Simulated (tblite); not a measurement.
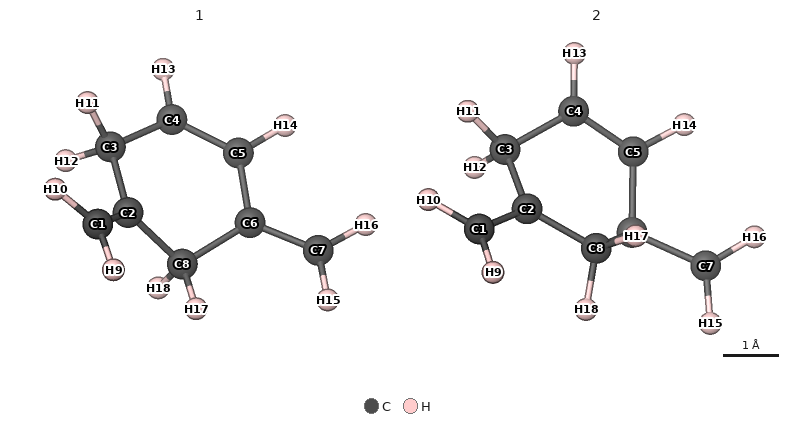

Two geometries of C8H10 (charge +1, multiplicity 2), drawn at one scale. One is the start of a relaxation, the other its converged end. The picture is a ball-and-stick view, seen from a free direction.

The calculation used GFN2-xTB geometry optimisation, gas phase (tblite 0.8.0). 

Q: Which of the two is the end point?

A: Structure 1 is the relaxed one. After 128 geometry steps the energy has fallen by 1.949 eV. H17 moves most after the best rigid fit: 1.67 Å. By element the largest moves are H 1.67 Å, C 0.66 Å. Near-neighbour distances that change, for instance: C6–C7 1.477 → 1.356 Å, C5–C6 1.483 → 1.429 Å, C2–C8 1.460 → 1.499 Å, C8–H18 1.133 → 1.096 Å. Bond angles that change, for instance: C7–C6–C8 106.6° → 122.0°, C5–C6–C8 106.8° → 116.3°, C3–C2–C8 123.5° → 114.9°. The run took 0.75 s on 1 thread of Arm Neoverse V2, with other jobs on the host.
